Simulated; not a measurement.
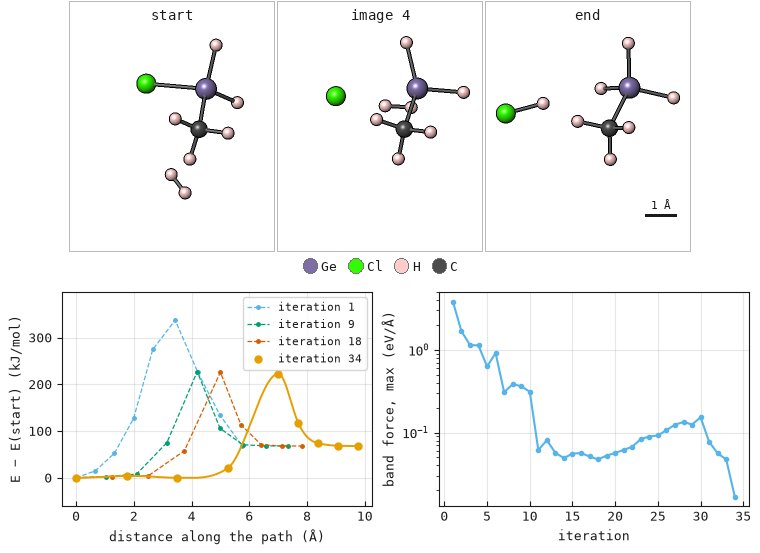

A nudged-elastic-band calculation for CH$_{7}$ClGe, made up at the start of CH5ClGe and H$_{2}$. Images are numbered from 0 (start) to 8 (end). The plot follows the band through its iterations. Style: ball-and-stick. Shown from a free direction.

These are results of RKS B3LYP-D4/def2-mTZVP, not measurements. Settings: 7 movable images; climbing image; force threshold 0.03 eV/Å; iteration limit 60; starting path through a guess of the saddle point.

How did the profile develop, and is the result final?

The run is converged, with reservations. The band converged in 34 iterations. The largest component of the band force went from 3.8 to 0.017 eV/Å. The climbing image converged on the top of the path. Its vibrational analysis gives one imaginary mode (907i cm⁻¹), as a transition state must have. The first iteration put the highest image at 337.4 kJ/mol. The highest point, image 4, lies 222.8 kJ/mol above the start and 154.8 kJ/mol above the end; the end is at +68.0 kJ/mol relative to the start.

Limits of the set-up: the start holds two separate molecules, 3.0 Å apart at their closest, whose relative position is a soft coordinate.

Wall times: B3LYP-D4/def2-mTZVP vibrational analysis, 1.9 min; B3LYP-D4/def2-mTZVP path search (10 atoms), 10 min. They ran on 2 threads of Arm Neoverse V1. Launch command: `dft run input.yaml --threads 2 --pin off --max-ram 3072MiB --backend cpu --events-out ev --progress --plain --runs-dir out`. This isn't a like-for-like benchmark. The hosts were shared, and the program was a development build.
